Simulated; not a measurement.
**Ir(100) + 2 layers Pd(100) / 5.0 Å vacuum / Ir(100): current against voltage**

Aim: the current through Ir(100) + 2 layers Pd(100) / 5.0 Å vacuum / Ir(100) against voltage, with the density solved under bias.

Program: an electronic-structure code. Level of theory: plane-wave DFT, PBE, PAW files; density and current solved under bias between two reservoirs (Landauer), atoms on ideal sites; PAW set soft_1. Results are calculated unless marked as measured.

## (1) Starting point

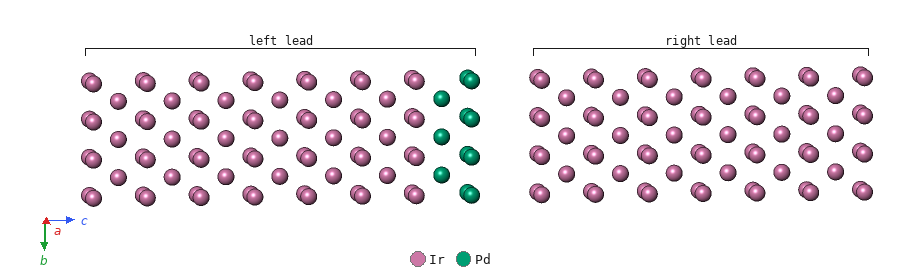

Start, viewed from the side, with the c axis across the page; iridium pink, palladium teal. 1×3×1 cells are drawn. Some periodic images of atoms are drawn too.

The cell holds 28 atoms: 26 Ir and 2 Pd. Its edges and angles: a = 2.715 Å, b = 2.715 Å, c = 69.027 Å, α = 90.0°, β = 90.0°, γ = 90.0°. It derives from Ir and Pd. Regions: left lead, 15 atoms (13 Ir and 2 Pd); right lead, 13 atoms (13 Ir). Vacuum lies along c.

## (2) Under bias

The density is solved on a 7×7 mesh with one point along the slab's normal, since vacuum closes the cell; the transmission takes a finer 16×16 mesh, because tunnelling weighs small parts of the zone. The current is taken at 300 K, and the energy step of 0.036 eV resolves that Fermi function; the density is filled with the wider smearing of 0.1 eV, which the coarser mesh needs. The outer part of each lead acts as a reservoir. Both signs of the bias are run because the two electrodes differ.

File input.yaml:

```yaml
crystal:
  lattice:
    - [2.7148657757, 0.0, 0.0]
    - [0.0, 2.7148657757, 0.0]
    - [0.0, 0.0, 69.0270951213]
  atoms:
    - { symbol: Ir, position: [0.0, 0.0, 0.1014094536] }
    - { symbol: Ir, position: [0.5, 0.5, 0.1292202719] }
    - { symbol: Ir, position: [0.0, 0.0, 0.1570310902] }
    - { symbol: Ir, position: [0.5, 0.5, 0.1848419085] }
    - { symbol: Ir, position: [0.0, 0.0, 0.2126527268] }
    - { symbol: Ir, position: [0.5, 0.5, 0.2404635451] }
    - { symbol: Ir, position: [0.0, 0.0, 0.2682743634] }
    - { symbol: Ir, position: [0.5, 0.5, 0.2960851817] }
    - { symbol: Ir, position: [0.0, 0.0, 0.323896] }
    - { symbol: Ir, position: [0.5, 0.5, 0.3517068183] }
    - { symbol: Ir, position: [0.0, 0.0, 0.3795176366] }
    - { symbol: Ir, position: [0.5, 0.5, 0.4073284549] }
    - { symbol: Ir, position: [0.0, 0.0, 0.4351392732] }
    - { symbol: Pd, position: [0.5, 0.5, 0.4635049225] }
    - { symbol: Pd, position: [0.0, 0.0, 0.4924254028] }
    - { symbol: Ir, position: [0.0, 0.0, 0.5648607268] }
    - { symbol: Ir, position: [0.5, 0.5, 0.5926715451] }
    - { symbol: Ir, position: [0.0, 0.0, 0.6204823634] }
    - { symbol: Ir, position: [0.5, 0.5, 0.6482931817] }
    - { symbol: Ir, position: [0.0, 0.0, 0.676104] }
    - { symbol: Ir, position: [0.5, 0.5, 0.7039148183] }
    - { symbol: Ir, position: [0.0, 0.0, 0.7317256366] }
    - { symbol: Ir, position: [0.5, 0.5, 0.7595364549] }
    - { symbol: Ir, position: [0.0, 0.0, 0.7873472732] }
    - { symbol: Ir, position: [0.5, 0.5, 0.8151580915] }
    - { symbol: Ir, position: [0.0, 0.0, 0.8429689098] }
    - { symbol: Ir, position: [0.5, 0.5, 0.8707797281] }
    - { symbol: Ir, position: [0.0, 0.0, 0.8985905464] }
kpoints:
  mp_grid: { grid: [7, 7, 1] }
hamiltonian:
  xc: pbe
  pseudopotentials: { kind: paw, paw: { folder: soft_1 } }
scf:
  occupations: { method: fermi_dirac, width: 0.1 }
  max_iter: 80
output:
  current_voltage:
    leads: [[5, 7], [20, 22]]
    bias: [0.5, -0.5, 1.0, -1.0]
    kmesh: [16, 16]
    de: 0.036
    electrode_ends: [14, 15]
  write_potential: true
  write_density: true
  volumetric_format: npy
  elf: true
```

Command:

```console
> dft run input.yaml --threads 4 --pin off --max-ram 15360MiB --backend cpu --events-out ev --progress --plain --runs-dir out
```

Numbers of over 12 decimals in the logs are rounded to 6 here.

The program printed:

```text
Engine: dft, aarch64-unknown-linux-gnu
Pseudopotentials: kind: paw
Pseudopotential: Ir, paw, valence charge 17, recommended cutoff 420 eV (normal), soft_1/Ir.paw
Pseudopotential: Pd, paw, valence charge 18, recommended cutoff 420 eV (normal), soft_1/Pd.paw
Functional definition: PBE
  parameter kappa = 0.804
  parameter beta = 0.066725
  exchange = pbe_x(kappa = kappa, mu = beta*pi^2/3)
  correlation = pbe_c(beta = beta)
Crystal: 28 atoms, lattice volume = 508.764 Å³
Basis set: ecut = 420 eV, 10155 PW (Γ)
Bands: 287, of which v1, the nominal top of the filled ones, is band 239 counted from 1 (238 counted from 0)
Symmetry: 8 space group operations
Space group: P4mm (ITA 99), of the structure as read, at distance tolerance 8.0e-5 Å
k-points: 10 of 49
Non-local potential: Ir, projectors of the file, l = 0: 3, l = 1: 2, l = 2: 2, l = 3: 1
Non-local potential: Pd, projectors of the file, l = 0: 2, l = 1: 2, l = 2: 2, l = 3: 1
PAW form: soft (Blöchl's): semilocal exchange-correlation on the pseudo side does not see the compensation charge
PAW one-centre angular grid: Ir, 590 points (default); XC on 64 Gauss nodes
PAW one-centre angular grid: Pd, 590 points (default); XC on 64 Gauss nodes
Initial wavefunctions: pseudopotential atomic-orbital guess
Functional: x = pbe(κ = 0.804, μ = 0.219515), c = pbe(β = 0.066725)
SCF iter   1: F=—  HF=-324328.732471 eV  |F-HF|=—  |Δ(HF+E_count)|=         —  Δρ=2.08e-1  dr2=9.75e3  ethr=3.10e-3  ⟨swp⟩=7.0  Hψ=11062  notcnv=0  defer=46
preconditioner: auto → LDOS  [metal: Δε(μ)=0.006 eV  Ē_g=7.087 eV  σ=0.100 eV  W_gap=0.01  n_scr=182 (ndim 8)  ℏωp=26.2 eV  f_vac=0.192  D(μ)=33.50/eV (n_scr^D=402)  β→1.0]
SCF iter   2: F=—  HF=-324322.231129 eV  |F-HF|=—  |Δ(HF+E_count)|=    6.50e0  Δρ=1.22e-1  dr2=2.24e2  ethr=3.10e-3  ⟨swp⟩=4.7  Hψ=9162  notcnv=0  defer=138
SCF iter   3: F=—  HF=-324303.486441 eV  |F-HF|=—  |Δ(HF+E_count)|=    1.87e1  Δρ=4.31e-2  dr2=2.18e2  ethr=3.10e-3  ⟨swp⟩=3.9  Hψ=7592  notcnv=0  defer=122
SCF iter   4: F=—  HF=-324300.926777 eV  |F-HF|=—  |Δ(HF+E_count)|=    2.56e0  Δρ=2.27e-2  dr2=1.33e2  ethr=3.10e-3  ⟨swp⟩=2.9  Hψ=5604  notcnv=0  defer=118
SCF iter   5: F=—  HF=-324300.306819 eV  |F-HF|=—  |Δ(HF+E_count)|=   6.20e-1  Δρ=1.97e-2  dr2=7.62e1  ethr=3.10e-3  ⟨swp⟩=2.2  Hψ=3800  notcnv=0  defer=117
SCF iter   6: F=—  HF=-324299.701241 eV  |F-HF|=—  |Δ(HF+E_count)|=   6.06e-1  Δρ=6.12e-3  dr2=8.63e-1  ethr=3.10e-3  ⟨swp⟩=2.4  Hψ=3409  notcnv=0  defer=118
SCF iter   7: F=—  HF=-324299.654867 eV  |F-HF|=—  |Δ(HF+E_count)|=   4.64e-2  Δρ=5.91e-3  dr2=7.14e0  ethr=1.81e-4  ⟨swp⟩=2.6  Hψ=5053  notcnv=0  defer=118
SCF iter   8: F=—  HF=-324299.642777 eV  |F-HF|=—  |Δ(HF+E_count)|=   1.21e-2  Δρ=3.38e-3  dr2=1.93e0  ethr=1.81e-4  ⟨swp⟩=1.3  Hψ=2838  notcnv=0  defer=118
SCF iter   9: F=—  HF=-324299.634633 eV  |F-HF|=—  |Δ(HF+E_count)|=   8.14e-3  Δρ=4.59e-4  dr2=4.32e-2  ethr=1.81e-4  ⟨swp⟩=1.0  Hψ=2978  notcnv=0  defer=118
SCF iter  10: F=—  HF=-324299.634890 eV  |F-HF|=—  |Δ(HF+E_count)|=   2.57e-4  Δρ=5.63e-4  dr2=1.02e-1  ethr=9.04e-6  ⟨swp⟩=1.2  Hψ=3043  notcnv=0  defer=118
SCF iter  11: F=—  HF=-324299.634535 eV  |F-HF|=—  |Δ(HF+E_count)|=   3.54e-4  Δρ=9.16e-5  dr2=2.44e-3  ethr=9.04e-6  ⟨swp⟩=1.0  Hψ=2749  notcnv=0  defer=118
SCF iter  12: F=—  HF=-324299.634555 eV  |F-HF|=—  |Δ(HF+E_count)|=   1.95e-5  Δρ=3.35e-5  dr2=2.93e-5  ethr=5.10e-7  ⟨swp⟩=2.0  Hψ=3210  notcnv=0  defer=118
SCF iter  13: F=—  HF=-324299.635177 eV  |F-HF|=—  |Δ(HF+E_count)|=   6.22e-4  Δρ=3.22e-5  dr2=7.89e-5  ethr=6.12e-9  ⟨swp⟩=3.0  Hψ=5306  notcnv=0  defer=118
SCF iter  14: F=—  HF=-324299.635175 eV  |F-HF|=—  |Δ(HF+E_count)|=   1.64e-6  Δρ=2.43e-5  dr2=9.81e-6  ethr=6.12e-9  ⟨swp⟩=2.0  Hψ=3881  notcnv=0  defer=118
SCF iter  15: F=—  HF=-324299.635173 eV  |F-HF|=—  |Δ(HF+E_count)|=   1.43e-6  Δρ=3.76e-6  dr2=2.89e-7  ethr=2.05e-9  ⟨swp⟩=2.5  Hψ=5121  notcnv=0  defer=118
SCF iter  16: F=-324299.635173 eV  HF=-324299.635173 eV  |F-HF|=3.60e-8  |Δ(HF+E_count)|=   5.81e-8  Δρ=1.75e-6  dr2=3.87e-8  ethr=2.09e-11  ⟨swp⟩=14.0  Hψ=9790  notcnv=0
SCF 1 converged in 16 iterations: F = -324299.635173 eV  dr2 = 3.87e-8
  greatest PAW one-centre occupation: 1.000 electrons in one spin orbital (limit 2), on the Ir atom at site 11 (counted from 0), in its partial waves of l = 0
bias +0 V, iteration  1: dr2 6.33e-2 eV, mean Fermi level 18.5620 eV
bias +0 V, iteration  2: dr2 5.11e-3 eV, mean Fermi level 18.5655 eV
bias +0 V, iteration  3: dr2 3.26e-4 eV, mean Fermi level 18.5646 eV
bias +0 V, iteration  4: dr2 1.19e-5 eV, mean Fermi level 18.5648 eV
bias +0 V, iteration  5: dr2 1.94e-6 eV, mean Fermi level 18.5650 eV
bias +0 V, iteration  6: dr2 7.15e-8 eV, mean Fermi level 18.5650 eV
bias +0.5 V, iteration  1: dr2 8.39e2 eV, mean Fermi level 18.5424 eV
bias +0.5 V, iteration  2: dr2 9.33e1 eV, mean Fermi level 18.5512 eV
bias +0.5 V, iteration  3: dr2 2.29e0 eV, mean Fermi level 18.5498 eV
bias +0.5 V, iteration  4: dr2 8.49e-2 eV, mean Fermi level 18.5515 eV
bias +0.5 V, iteration  5: dr2 3.00e-4 eV, mean Fermi level 18.5516 eV
bias +0.5 V, iteration  6: dr2 8.64e-5 eV, mean Fermi level 18.5517 eV
bias +0.5 V, iteration  7: dr2 2.81e-5 eV, mean Fermi level 18.5515 eV
bias +0.5 V, iteration  8: dr2 3.28e-6 eV, mean Fermi level 18.5516 eV
bias +0.5 V, iteration  9: dr2 1.51e-7 eV, mean Fermi level 18.5516 eV
bias +0.5 V, iteration 10: dr2 4.32e-8 eV, mean Fermi level 18.5516 eV
bias -0.5 V, iteration  1: dr2 1.19e-1 eV, mean Fermi level 18.5798 eV
bias -0.5 V, iteration  2: dr2 2.62e-2 eV, mean Fermi level 18.5798 eV
bias -0.5 V, iteration  3: dr2 5.47e-4 eV, mean Fermi level 18.5798 eV
bias -0.5 V, iteration  4: dr2 9.28e-6 eV, mean Fermi level 18.5798 eV
bias -0.5 V, iteration  5: dr2 3.79e-6 eV, mean Fermi level 18.5798 eV
bias -0.5 V, iteration  6: dr2 5.19e-7 eV, mean Fermi level 18.5798 eV
bias -0.5 V, iteration  7: dr2 1.51e-7 eV, mean Fermi level 18.5798 eV
bias -0.5 V, iteration  8: dr2 1.71e-8 eV, mean Fermi level 18.5798 eV
bias +1 V, iteration  1: dr2 4.57e-1 eV, mean Fermi level 18.5386 eV
bias +1 V, iteration  2: dr2 9.95e-2 eV, mean Fermi level 18.5387 eV
bias +1 V, iteration  3: dr2 6.41e-3 eV, mean Fermi level 18.5382 eV
bias +1 V, iteration  4: dr2 4.51e-4 eV, mean Fermi level 18.5382 eV
bias +1 V, iteration  5: dr2 4.21e-5 eV, mean Fermi level 18.5379 eV
bias +1 V, iteration  6: dr2 1.38e-5 eV, mean Fermi level 18.5380 eV
bias +1 V, iteration  7: dr2 2.53e-6 eV, mean Fermi level 18.5380 eV
bias +1 V, iteration  8: dr2 2.86e-7 eV, mean Fermi level 18.5380 eV
bias +1 V, iteration  9: dr2 6.63e-8 eV, mean Fermi level 18.5380 eV
bias -1 V, iteration  1: dr2 6.21e-1 eV, mean Fermi level 18.5959 eV
bias -1 V, iteration  2: dr2 8.85e-2 eV, mean Fermi level 18.5956 eV
bias -1 V, iteration  3: dr2 2.84e-2 eV, mean Fermi level 18.5963 eV
bias -1 V, iteration  4: dr2 2.40e-4 eV, mean Fermi level 18.5960 eV
bias -1 V, iteration  5: dr2 5.40e-5 eV, mean Fermi level 18.5961 eV
bias -1 V, iteration  6: dr2 1.13e-5 eV, mean Fermi level 18.5959 eV
bias -1 V, iteration  7: dr2 1.08e-6 eV, mean Fermi level 18.5959 eV
bias -1 V, iteration  8: dr2 4.27e-7 eV, mean Fermi level 18.5959 eV
bias -1 V, iteration  9: dr2 6.83e-8 eV, mean Fermi level 18.5959 eV
transmission: 234 of 2340 steps passed
transmission: 468 of 2340 steps passed
[...]
transmission: 2340 of 2340 steps passed
WARN: The output density's exchange-correlation potential varies sharply where the density is thin. Do not read a vacuum level from v_tot or v_xc, or from such a field of the output density. On a cell that repeats whose density bears no net charge and no dipole along the vacuum's axis use v_es (v_loc + v_h of the components); under efield.dipole_correction with no amplitude use v_es + v_field, which holds any externa [...]
SCF converged after 16 iterations
Free energy (F): -324299.635173 eV
Harris-Foulkes:  -324299.635173 eV  (|F-HF|=3.60e-8)
Internal energy: -324298.828700 eV  (E = F + TS)
E sigma→0 (E₀):  -324299.231937 eV
Entropy (-TS):   -0.806473 eV (-28.803 meV/atom)
Fermi energy:    18.562596 eV
--- Per-component energies (eV) ---
  E_band       = -5613.348825
  E_kinetic    = 14938.120759
  E_local      = -846203.512876  (includes V_loc(G=0)·N_el)
  E_nonlocal   = 5680.065856
  E_hartree    = 417571.542668
  E_xc         = -6262.645258
  E_vxc        = -7023.262469  (∫ρ·V_xc dr)
  E_paw        = -248516.668591  (= ΣΔE_a)
  E_vpaw       = -8147.807662  (= ΣTr[D̂ρ^β])
  E_aug_tail   = 0.009442  (compensation charges beyond the density's cutoff)
  E_ewald      = 338494.259301
  E_smearing   = -0.806473  (= −TS)
  E_closure    = -0.000000  (closes the sum)
  Σ components = -324299.635173   (vs F -324299.635173, Δ=0.00e0)
--- Band table (eV; the first three rows and the last of 10) ---
  k-point 0: bands = [... 235 lower, 17.9939, 18.0162, 18.1791, 18.2103, 18.2103, 18.2229, 18.2559, 18.3141, ... 44 higher]
  k-point 1: bands = [... 235 lower, 17.6849, 17.7134, 17.7216, 17.7708, 17.8056, 17.8110, 17.9747, 18.0876, ... 44 higher]
  k-point 2: bands = [... 235 lower, 17.9406, 17.9933, 18.0048, 18.0371, 18.0762, 18.0933, 18.1201, 18.1420, ... 44 higher]
  k-point 9: bands = [... 235 lower, 19.5640, 19.5692, 19.5699, 19.5739, 19.5774, 19.5863, 19.5955, 19.6178, ... 44 higher]
--- Current–voltage curve ---
  leads      : [5, 7] from 7.00 to 30.04 and [20, 22] from 38.99 to 62.03 Å, reservoirs outside 21.66 and 47.37
  electrodes : end at 33.99 and 38.99 Å
  density    : 324 bands, filled at a thermal energy of 1.000e-1 eV; current at 300 K
  bias (V)   current (A)   every other point   every other energy   edges, levels   drop (V)   electrons moved   misfit (meV)   iterations
        +0      0.0000e0            0.0000e0             0.0000e0        0.0000e0     +0.000            0.00e0           29.3   6
      +0.5     1.9959e-6           1.5686e-6            1.9954e-6       2.7177e-8     +0.486           8.29e-3           28.9   10
      -0.5    -2.3738e-6          -2.5815e-6           -2.3724e-6       2.2525e-8     -0.482          -7.89e-3           26.8   8
        +1     4.5596e-6           3.9157e-6            4.5655e-6       3.2039e-8     +0.973           1.64e-2           29.0   9
        -1    -5.2749e-6          -5.5457e-6           -5.2859e-6       3.2633e-8     -0.959          -1.53e-2           24.1   9
  At 0 V the conductance is 3.9693e-6 S, 5.3853e13 S/m².
```

Wall time 28 min (4 threads of Arm Neoverse V1, shared host); peak memory 4.3 GiB; 1.5 h of CPU time.

This step gave:

```yaml
free_energy: -324299.6352 eV
energy_at_zero_smearing: -324299.2319 eV
fermi_energy: 18.56 eV
conductance_at_0_v: 5.39e13 S/m²
conductance_at_0_v_per_cell: 0.05123 G₀
current_at_0p5_v: 2.00e-6 A
voltage_drop_at_0p5_v: 0.4860 V
current_at_minus_0p5_v: -2.37e-6 A
voltage_drop_at_minus_0p5_v: -0.4815 V
current_at_1_v: 4.56e-6 A
voltage_drop_at_1_v: 0.9725 V
current_at_minus_1_v: -5.27e-6 A
voltage_drop_at_minus_1_v: -0.9592 V
cell_area: 7.370 Å²
i_v_at_the_lowest_positive_bias_per_cell: 0.05152 G₀
```

Cell area 7.370 Å². The current through one cell, I by bias:

```csv
bias (V),"current through one cell, I (μA)"
-1.000,-5.27
-0.500,-2.37
0.000,0
0.500,2.00
1.000,4.56
```

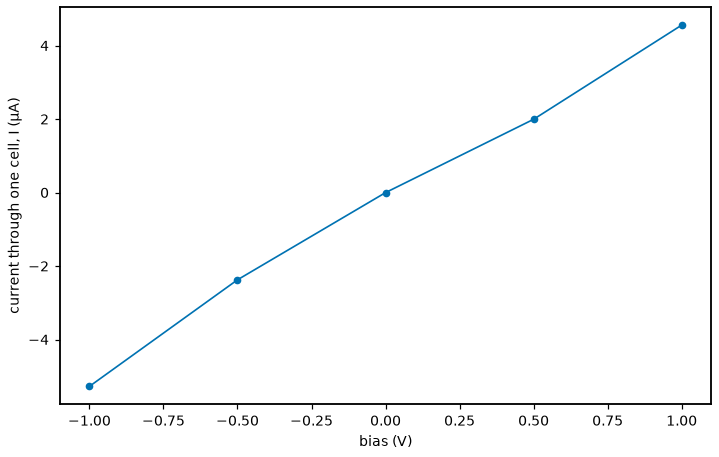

Current through one cell, I against bias.

Curves for up to five of the biases; the window between the two Fermi levels is ±V/2. Transmission per spin, zone mean against energy, zero at the mean Fermi level; read off at these points:

```csv
energy (eV),0 V,0.5 V,-0.5 V,1 V,-1 V
-0.70,-,-,-,0.0891,0.0480
-0.60,-,-,-,0.0921,0.0559
-0.54,-,0.0850,0.0641,0.108,0.0710
-0.50,-,0.0832,0.0776,0.0841,0.0795
-0.47,-,0.0820,0.0786,0.0817,0.0911
-0.40,-,0.0759,0.0689,0.0756,0.0678
-0.30,-,0.0650,0.0667,0.0786,0.0736
-0.20,0.0598,0.0534,0.0593,0.0651,0.0728
-0.14,0.0636,0.0603,0.0665,0.0661,0.0625
-0.10,0.0621,0.0594,0.0588,0.0700,0.0644
0.00,0.0490,0.0452,0.0630,0.0554,0.0581
0.07,0.0519,0.0550,0.0675,0.0626,0.0652
0.10,0.0528,0.0543,0.0661,0.0585,0.0659
0.20,0.0538,0.0517,0.0540,0.0407,0.0620
0.30,-,0.0513,0.0530,0.0393,0.0757
0.40,-,0.0471,0.0560,0.0413,0.0639
0.50,-,0.0459,0.0692,0.0412,0.0589
0.60,-,-,-,0.0444,0.0644
0.70,-,-,-,0.0452,0.0690
```

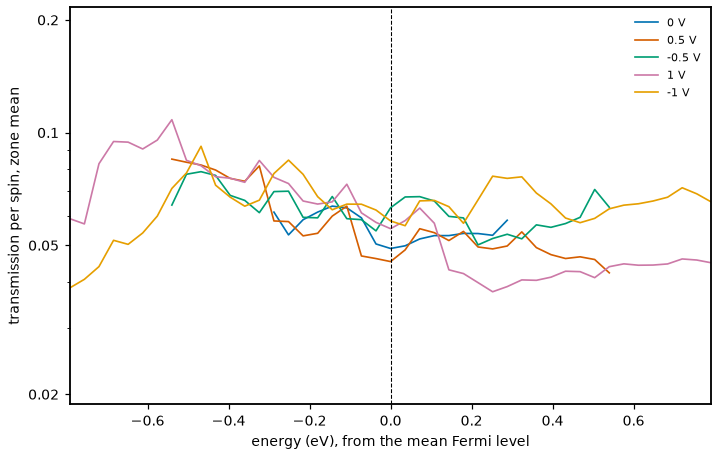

Transmission per spin, zone mean, plotted against energy.

(Part 1 of 2 ends here.)

[Logs are printed without paths, hosts, clocks, repeated set-up lines and the standing remarks that a program may print on its own settings, such as how far it seeks lower states.]

[Hosts, paths, dates, database ids (printed as entryN), source tags and the programs' standing remarks are cut or masked in the printed files.]
